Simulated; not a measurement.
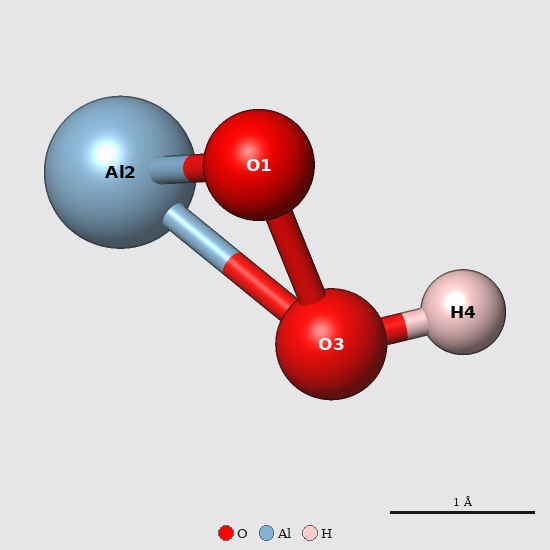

Atoms carry their numbers in the input. Computed geometry: PBE0-D4/def2-TZVP optimisation. No frequency run is at hand to confirm it as a minimum.

Give these bond angles: Al2–O1–O3, O1–Al2–O3, O1–O3–Al2, O1–O3–H4, Al2–O3–H4.

```json
{"angle": "Al2–O1–O3", "degrees": "80.2"}
{"angle": "O1–Al2–O3", "degrees": "43.2"}
{"angle": "O1–O3–Al2", "degrees": "56.6"}
{"angle": "O1–O3–H4", "degrees": "102.0"}
{"angle": "Al2–O3–H4", "degrees": "116.4"}
```

The PBE0-D4/def2-TZVP run behind this (4 atoms in its input) took 12 s of wall time on 2 threads of Intel Xeon Platinum 8175M. The host was shared, so the time is rough. The program was a development build.
